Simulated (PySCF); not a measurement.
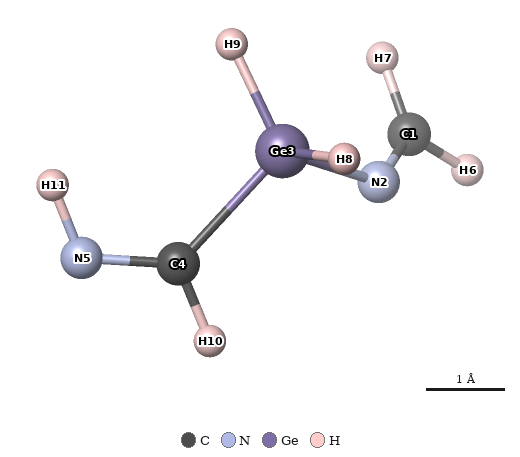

*The structure (ball-and-stick view, seen at a tilt; atoms are numbered from 1 in the order of the input). Sticks mark near contacts.*

Bond lengths as drawn: C–Ge 1.99 Å, C–H 1.09 Å, C–N 1.25 Å, Ge–H 1.50 to 1.53 Å, Ge–N 1.82 Å and H–N 1.02 Å.

**Excited-state calculation of C$_{2}$H$_{6}$GeN$_{2}$**

System: C$_{2}$H$_{6}$GeN$_{2}$.
Method: TDDFT PBE0/def2-SVPD, vertical, gas phase, core orbitals frozen in the response (PySCF 2.14.0).

The geometry comes from this level: GFN2-xTB.

Log:
```
coarse grid: 42848 points
cycle   1  E = -2265.3327959832  dE = -1.571e-01  |g| = 5.570e-01  |ddm| = 4.932e+00
cycle   2  E = -2265.2358629727  dE =  9.693e-02  |g| = 8.744e-01  |ddm| = 2.724e+00
cycle   3  E = -2265.3869754019  dE = -1.511e-01  |g| = 1.281e-01  |ddm| = 1.831e+00
cycle   4  E = -2265.3901007685  dE = -3.125e-03  |g| = 3.147e-02  |ddm| = 1.858e-01
cycle   5  E = -2265.3902743936  dE = -1.736e-04  |g| = 8.985e-03  |ddm| = 4.286e-02
cycle   6  E = -2265.3902891546  dE = -1.476e-05  |g| = 4.876e-03  |ddm| = 2.086e-02
cycle   7  E = -2265.3902944686  dE = -5.314e-06  |g| = 6.160e-04  |ddm| = 8.328e-03
final grid: 89672 points
cycle   8  E = -2265.3902967895  dE =  2.283e-08  |g| = 8.067e-04  |ddm| = 4.411e-03
cycle   9  E = -2265.3902965370  dE =  2.525e-07  |g| = 1.329e-03  |ddm| = 2.587e-03
cycle  10  E = -2265.3902969470  dE = -4.100e-07  |g| = 1.753e-04  |ddm| = 1.960e-03
cycle  11  E = -2265.3902969546  dE = -7.666e-09  |g| = 1.934e-05  |ddm| = 3.792e-04
cycle  12  E = -2265.3902969547  dE = -6.503e-11  |g| = 7.171e-06  |ddm| = 3.644e-05
```

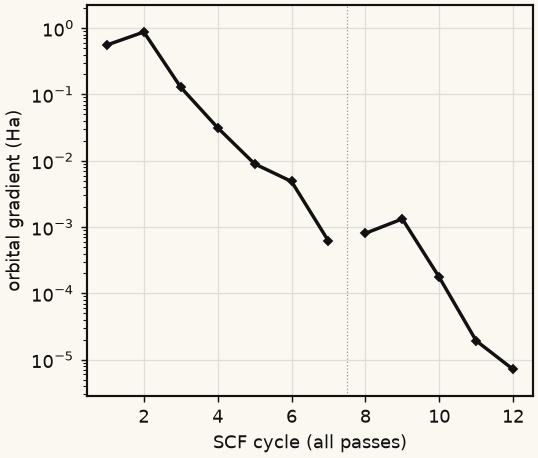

*Convergence of the self-consistent field: orbital gradient against the SCF cycle. The dotted line marks the change from a coarse to the final integration grid.*

The first 7 cycles use a coarse grid, the final grid takes over at cycle 8, and the field converges after 12 cycles in all.

```
converged SCF energy = -2265.3902969547

Static polarisability (au): isotropic 72.162, principal 59.739 63.671 93.075

Singlet excitations
state   eV       nm        f      main configurations
  1   4.0460    306.4   0.00073   H->L 0.56, H->L+1 0.18, H-1->L+1 0.13
  2   4.2924    288.8   0.00100   H-1->L 0.50, H->L+1 0.18, H->L 0.17
  3   5.1246    241.9   0.01195   H->L+1 0.53, H-1->L 0.23, H->L 0.12
  4   5.4577    227.2   0.09013   H-1->L+1 0.62, H->L 0.14, H-1->L 0.13
  5   6.2986    196.8   0.00593   H->L+2 0.80, H-1->L+2 0.09
  6   6.3811    194.3   0.01106   H-1->L+2 0.64, H->L+3 0.22, H->L+2 0.11

Triplet excitations (Tamm-Dancoff, eV): 3.3963 3.4626
```

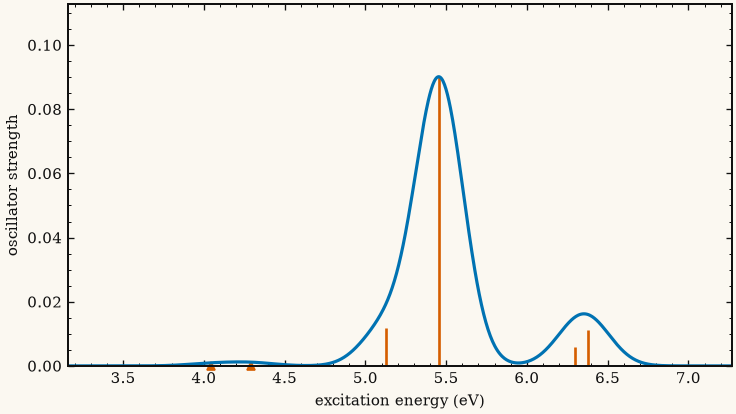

*Computed excitations as sticks (degenerate states added up, dark ones marked on the axis), with a Gaussian envelope of 0.35 eV full width at half maximum, scaled to the tallest.*

Of the 6 states the lowest lies at 4.05 eV (f = 0.001); the strongest line is at 5.46 eV, or 227 nm (f = 0.090).

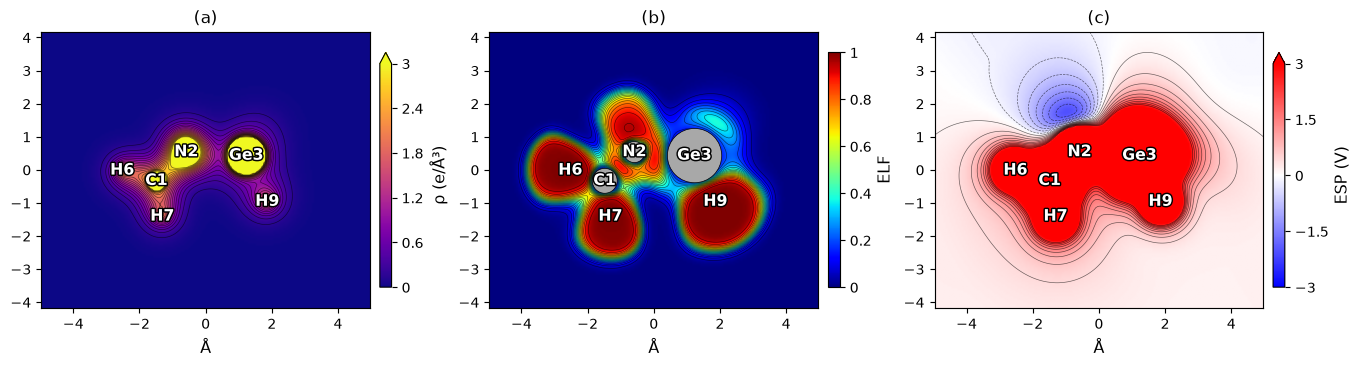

*(a) electron density; (b) ELF; (c) molecular electrostatic potential on the plane of atoms N2, Ge3 and H9. Grey discs, where drawn, cover atomic cores.*

C–N (1.25 Å): ρ at the midpoint is about 2.9 e/Å³; the ELF peaks at about 0.90 between the atoms (a multiple bond by its length, whose ELF region spreads away from the axis). Ge–N (1.82 Å): ρ at the midpoint is about 0.98 e/Å³; the ELF peaks at about 0.90 in the valence shell of N, 0.6 Å from its nucleus, and is about 0.50 at the midpoint. C–H (1.09 Å): ρ at the midpoint is about 2 e/Å³; the ELF climbs to about 1 towards the hydrogen, as it does in any bond to H; a covalent bond by its length. Ge–H (1.53 Å): ρ is about 1.1 e/Å³ halfway, with its minimum of 0.91 e/Å³ about 0.9 Å from Ge; the ELF climbs to about 1 towards the hydrogen.

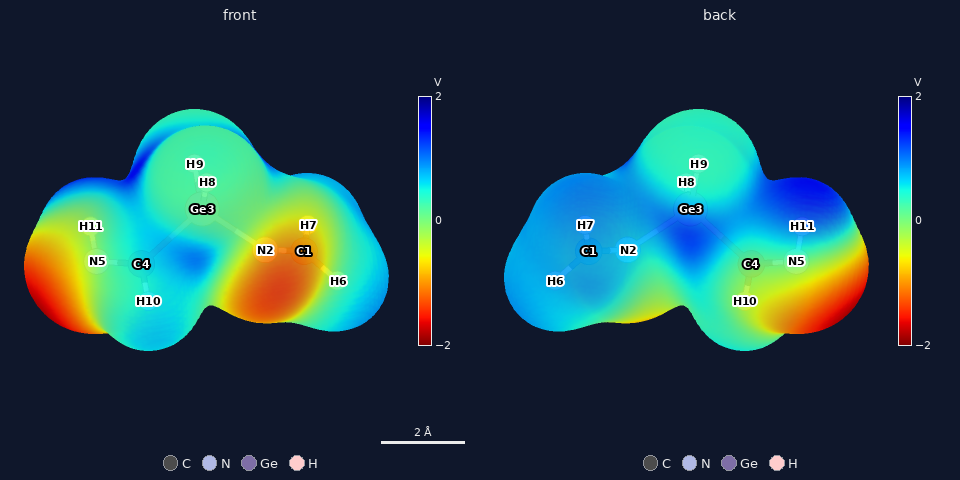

*The molecular electrostatic potential painted on the density surface at 0.002 e/bohr³, seen face on and from behind; the colour scale runs from red (negative) to blue (positive).*

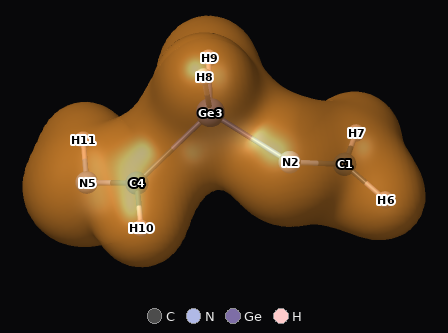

*Isosurface of the total electron density at 0.1 e/Å³ (orange), seen face on.*

At this value the surface is in one piece. On the grid the lowest density along these lines, outside the cores, is 2.7 e/Å³ (C–N, 1.25 Å), 0.95 e/Å³ (Ge–N, 1.82 Å), 0.84 e/Å³ (C–Ge, 1.99 Å) and 2.3 e/Å³ (N–H, 1.02 Å).

The run was set up as follows.

Input:
```
{"job": {"kind": "uv", "xc": "PBE0", "basis": "def2-SVPD", "nstates": 6, "ntriplets": 2}, "charge": 0, "multiplicity": 1}
C      2.274845    -0.325147     0.635516
N      1.235965     0.372004     0.647598
Ge    -0.103067     0.600154    -0.567208
C     -1.744899    -0.014434     0.367561
N     -2.697527    -0.688557    -0.080912
H      2.925320    -0.319888     1.508182
H      2.604564    -0.956544    -0.194947
H     -0.107560     2.089498    -0.764181
H      0.053689    -0.072803    -1.929011
H     -1.821925     0.283191     1.412064
H     -2.613979    -0.964803    -1.060625
```

The first line tells a small driver script what to run in PySCF; the rest is the geometry in Å.

Launched with:
```bash
OMP_NUM_THREADS=1 python <driver script> task.json out
```

Summary:

```csv
quantity,value
outcome,converged
total energy,−2265.390297 hartree
HOMO,−7.02 eV
LUMO,−1.10 eV
dipole moment,2.49 D
mean polarisability,72.16 a.u.
lowest singlet excitation,4.05 eV
hardware,"1 CPU thread, shared host"
wall time,23 s
peak memory,0.66 GiB
```

Spin–orbit coupling is left out, which matters for the heavy atoms.

Hardware used: one thread of Arm Neoverse V1. The machine was shared with other jobs.
